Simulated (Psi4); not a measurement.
## Property calculation of PH₃

PH₃, SMILES P, computed with BP86/cc-pVTZ, RKS (Psi4 1.11).

The geometry comes from this level: PBE0-D4/def2-TZVP.

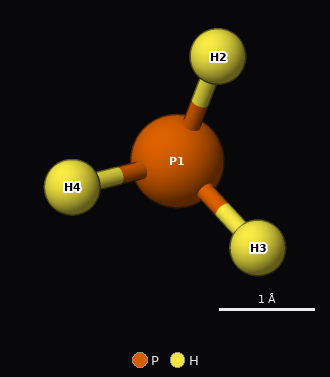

The structure (ball-and-stick view, seen on its broad side; atoms are numbered from 1 in the order of the input). Bond lengths as drawn: H–P 1.42 Å.

Input file (input.in):
```
memory 1600 mb

molecule m {
  0 1
  P      0.346000    -0.326500    -0.332800
  H      0.630900    -0.034000     1.027000
  H     -1.005500    -0.663000    -0.057200
  H      0.028700     1.023500    -0.636900
  units angstrom
  symmetry c1
}

set globals {
  basis cc-pVTZ
  reference rks
  puream true
  scf_type pk
  dft_radial_points 99
  dft_spherical_points 590
}

energy_value, wavefunction = energy("bp86", return_wfn=True)
oeprop(wavefunction, "DIPOLE", "QUADRUPOLE", "MULLIKEN_CHARGES", "LOWDIN_CHARGES")
```

Run on 1 thread of Intel Xeon @ 2.50GHz (Skylake/Cascade Lake), 16 GiB of memory available, shared host.

Launch command:
```bash
psi4 -n 1 input.in input.out
```

What the program printed:
```
Psi4 1.11 release

   => Loading Basis Set <=

    Name: CC-PVTZ
    Role: ORBITAL
    Keyword: BASIS

         ---------------------------------------------------------
                                   SCF
                              RKS Reference
                        1 Threads,   1525 MiB Core
         ---------------------------------------------------------

  ==> Geometry <==

    Molecular point group: c1
    Full point group: C1

    Geometry (in Angstrom), charge = 0, multiplicity = 1:

       Center              X                  Y                   Z               Mass
    ------------   -----------------  -----------------  -----------------  -----------------
         P            0.041024776755    -0.038715484097    -0.039465485435    30.973761998420
         H            0.325924776755     0.253784515903     1.320334514565     1.007825032230
         H           -1.310475223245    -0.375215484097     0.236134514565     1.007825032230
         H           -0.276275223245     1.311284515903    -0.343565485435     1.007825032230

  Running in c1 symmetry.

  Rotational constants: A =      4.44589  B =      4.44523  C =      3.93621 [cm^-1]
  Rotational constants: A = 133284.46638  B = 133264.53538  C = 118004.66813 [MHz]
  Nuclear repulsion =   17.542621841641523

  Charge       = 0
  Multiplicity = 1
  Electrons    = 18
  Nalpha       = 9
  Nbeta        = 9

  ==> Algorithm <==

  SCF Algorithm Type is PK.
  DIIS enabled.
  MOM disabled.
  Fractional occupation disabled.
  Guess Type is SAD.
  Energy threshold   = 1.00e-06
  Density threshold  = 1.00e-06
  Integral threshold = 1.00e-12

  ==> Primary Basis <==

  Basis Set: CC-PVTZ
    Blend: CC-PVTZ
    Number of shells: 30
    Number of basis functions: 76
    Number of Cartesian functions: 84
    Spherical Harmonics?: true
    Max angular momentum: 3

  ==> DFT Potential <==

   => LibXC <=

    Version 7.1.2

   => Composite Functional: BP86 <=

    BP86 GGA Exchange-Correlation Functional

    Deriv               =              1
    GGA                 =           TRUE
    Meta                =          FALSE

    Exchange Hybrid     =          FALSE
    MP2 Hybrid          =          FALSE

   => Exchange Functionals <=

    1.0000     XC_GGA_X_B88

   => Correlation Functionals <=

    1.0000     XC_GGA_C_P86

   => LibXC Density Thresholds  <==

    XC_GGA_C_P86:  1.00E-15
    XC_GGA_X_B88:  1.00E-15

   => Molecular Quadrature <=

    Radial Scheme          =       TREUTLER
    Pruning Scheme         =           NONE
    Nuclear Scheme         =       TREUTLER

    Blocking Scheme        =         OCTREE
    BS radius alpha        =              1
    Pruning alpha          =              1
    Radial Points          =             99
    Spherical Points       =            590
    Total Points           =         224205
    Total Blocks           =           1682
    Max Points             =            256
    Max Functions          =             76
    Weights Tolerance      =       1.00E-15

  ==> Integral Setup <==

  Using in-core PK algorithm.
   Calculation information:
      Number of atoms:                   4
      Number of AO shells:              30
      Number of primitives:             84
      Number of atomic orbitals:        84
      Number of basis functions:        76

      Integral cutoff                 1.00e-12
      Number of threads:                 1

  Performing in-core PK
  Using 8564402 doubles for integral storage.
  We computed 108345 shell quartets total.
  Whereas there are 108345 unique shell quartets.

  ==> DiskJK: Disk-Based J/K Matrices <==

    J tasked:                  Yes
    K tasked:                   No
    wK tasked:                  No
    Memory [MiB]:              656
    Schwarz Cutoff:          1E-12

  Cached 100.0% of DFT collocation blocks in 0.476 [GiB].

  Minimum eigenvalue in the overlap matrix is 2.8338915128E-03.
  Reciprocal condition number of the overlap matrix is 5.4302571743E-04.
    Using symmetric orthogonalization.

  ==> Pre-Iterations <==

  SCF Guess: Superposition of Atomic Densities via on-the-fly atomic UHF (no occupation information).

   -------------------------
    Irrep   Nso     Nmo
   -------------------------
     A         76      76
   -------------------------
    Total      76      76
   -------------------------

  ==> Iterations <==

                        Total Energy        Delta E     RMS |[F,P]|

   @RKS iter SAD:  -342.95422806027960   -3.42954e+02   0.00000e+00
   @RKS iter   1:  -343.11665079684610   -1.62423e-01   5.12903e-03 ADIIS/DIIS
   @RKS iter   2:  -343.12322530658497   -6.57451e-03   4.78859e-03 ADIIS/DIIS
   @RKS iter   3:  -343.19230486739741   -6.90796e-02   5.15590e-04 ADIIS/DIIS
   @RKS iter   4:  -343.19345822481802   -1.15336e-03   1.37790e-04 ADIIS/DIIS
   @RKS iter   5:  -343.19354427344257   -8.60486e-05   1.39680e-05 DIIS
   @RKS iter   6:  -343.19354499733612   -7.23894e-07   5.02745e-07 DIIS
  Energy and wave function converged.

  ==> Post-Iterations <==

   Electrons on quadrature grid:
      Ntotal   =   18.0000001399 ; deviation = 1.399e-07

    Orbital Energies [Eh]
    ---------------------

    Doubly Occupied:

       1A    -76.378896     2A     -6.316086     3A     -4.533598
       4A     -4.533598     5A     -4.529009     6A     -0.590887
       7A     -0.349255     8A     -0.349224     9A     -0.249580

    Virtual:

      10A     -0.005284    11A     -0.005259    12A      0.014199
      13A      0.170659    14A      0.170670    15A      0.208980
      16A      0.209697    17A      0.209708    18A      0.243518
      19A      0.329840    20A      0.329848    21A      0.348957
      22A      0.461114    23A      0.537178    24A      0.537220
      25A      0.692195    26A      0.738559    27A      0.738611
      28A      0.867892    29A      0.867947    30A      0.987962
      31A      1.065295    32A      1.065319    33A      1.150907
      34A      1.184953    35A      1.184958    36A      1.238530
      37A      1.281392    38A      1.459242    39A      1.459286
      40A      1.496273    41A      1.578278    42A      1.578311
      43A      1.650141    44A      1.660601    45A      1.660623
      46A      1.956995    47A      2.263884    48A      2.263897
      49A      2.499817    50A      2.589503    51A      2.589517
      52A      3.108303    53A      3.108346    54A      3.115311
      55A      3.159786    56A      3.159835    57A      3.402255
      58A      3.456433    59A      3.456532    60A      3.468788
      61A      3.519697    62A      3.605507    63A      3.605536
      64A      3.607648    65A      3.831572    66A      3.862183
      67A      3.862217    68A      4.044078    69A      4.083826
      70A      4.083868    71A      4.169259    72A      4.192001
      73A      4.192097    74A      4.649874    75A      4.649941
      76A      5.738889

    Final Occupation by Irrep:
              A
    DOCC [     9 ]
    NA   [     9 ]
    NB   [     9 ]

  @RKS Final Energy:  -343.19354499733612

   => Energetics <=

    Nuclear Repulsion Energy =             17.5426218416415232
    One-Electron Energy =                -508.5207168038371037
    Two-Electron Energy =                 172.1245670268972958
    DFT Exchange-Correlation Energy =     -24.3400170620378198
    Empirical Dispersion Energy =           0.0000000000000000
    VV10 Nonlocal Energy =                  0.0000000000000000
    Total Energy =                       -343.1935449973361187

Computation Completed

Properties will be evaluated at   0.000000,   0.000000,   0.000000 [a0]

Properties computed using the SCF density matrix

 Multipole Moments:

 ------------------------------------------------------------------------------------
     Multipole            Electronic (a.u.)      Nuclear  (a.u.)        Total (a.u.)
 ------------------------------------------------------------------------------------

 L = 1.  Multiply by 2.5417464519 to convert [e a0] to [Debye]
 Dipole X            :          1.0607791           -1.2197313           -0.1589523
 Dipole Y            :         -1.0010418            1.1510724            0.1500306
 Dipole Z            :         -1.0205182            1.1733711            0.1528529
 Magnitude           :                                                    0.2667190

 ------------------------------------------------------------------------------------

	total time  =          6 seconds =       0.10 minutes

Properties will be evaluated at   0.000000,   0.000000,   0.000000 [a0]
OEProp: No title given, name of density matrix used for the following properties is 'SCF density'

 Multipole Moments:

 ------------------------------------------------------------------------------------
     Multipole            Electronic (a.u.)      Nuclear  (a.u.)        Total (a.u.)
 ------------------------------------------------------------------------------------

 L = 1.  Multiply by 2.5417464519 to convert [e a0] to [Debye]
 Dipole X            :          1.0607791           -1.2197313           -0.1589523
 Dipole Y            :         -1.0010418            1.1510724            0.1500306
 Dipole Z            :         -1.0205182            1.1733711            0.1528529
 Magnitude           :                                                    0.2667190

 L = 2.  Multiply by 1.3450342976 to convert [e a0^2] to [Debye ang]
 Quadrupole XX       :        -18.3769677            6.8748203          -11.5021474
 Quadrupole XY       :         -0.1757449            0.6725223            0.4967774
 Quadrupole XZ       :         -0.1778920            0.6839089            0.5060169
 Quadrupole YY       :        -18.3978110            6.9533762          -11.4444348
 Quadrupole YZ       :          0.1689307           -0.6467702           -0.4778394
 Quadrupole ZZ       :        -18.3919744            6.9294472          -11.4625272
 Traceless XX        :          0.0119500           -0.0443943           -0.0324443
 Traceless YY        :         -0.0088933            0.0341616            0.0252684
 Traceless ZZ        :         -0.0030567            0.0102326            0.0071759

 ------------------------------------------------------------------------------------
  Mulliken Charges: (a.u.)
   Center  Symbol    Alpha    Beta     Spin     Total
       1     P     7.56575  7.56575  0.00000 -0.13150
       2     H     0.47809  0.47809  0.00000  0.04383
       3     H     0.47808  0.47808  0.00000  0.04383
       4     H     0.47808  0.47808  0.00000  0.04384

   Total alpha =  9.00000, Total beta =  9.00000, Total charge =  0.00000

  Lowdin Charges: (a.u.)
   Center  Symbol    Alpha    Beta     Spin     Total
       1     P     7.33701  7.33701  0.00000  0.32599
       2     H     0.55433  0.55433  0.00000 -0.10865
       3     H     0.55433  0.55433  0.00000 -0.10866
       4     H     0.55434  0.55434  0.00000 -0.10868

  Total alpha =  9.00000, Total beta =  9.00000, Total charge =  0.00000

    Psi4 run time: 0:00:06.85
```

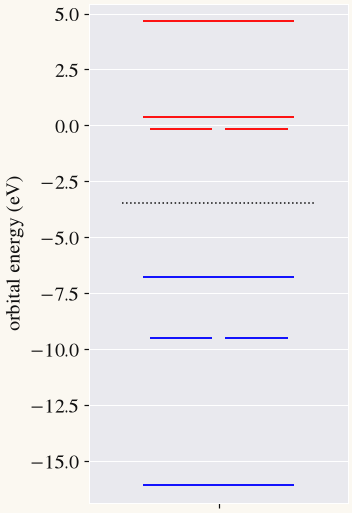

Orbital energies near the frontier; the dotted line parts filled from empty levels, and levels within 0.02 eV of each other stand side by side. Highest filled −6.79 eV, lowest empty −0.14 eV, 6.65 eV apart.

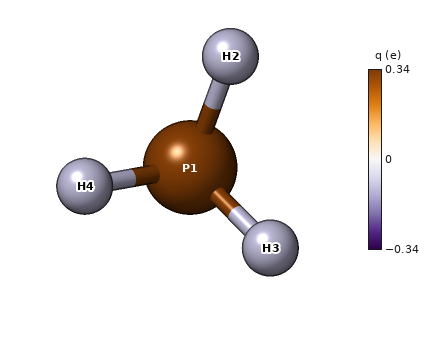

Löwdin charges, as the colour of each atom (ball-and-stick view, seen on its broad side; atoms are numbered from 1 in the order of the input). By element: P +0.33 and H −0.11 e.

Summary:

| quantity | value |
| --- | --- |
| outcome | converged |
| total energy | −343.193545 hartree |
| basis functions | 76 |
| HOMO | −6.79 eV |
| LUMO | −0.14 eV |
| dipole moment | 0.68 D |
| wall time | 8.4 s |
| peak memory | 0.96 GiB |
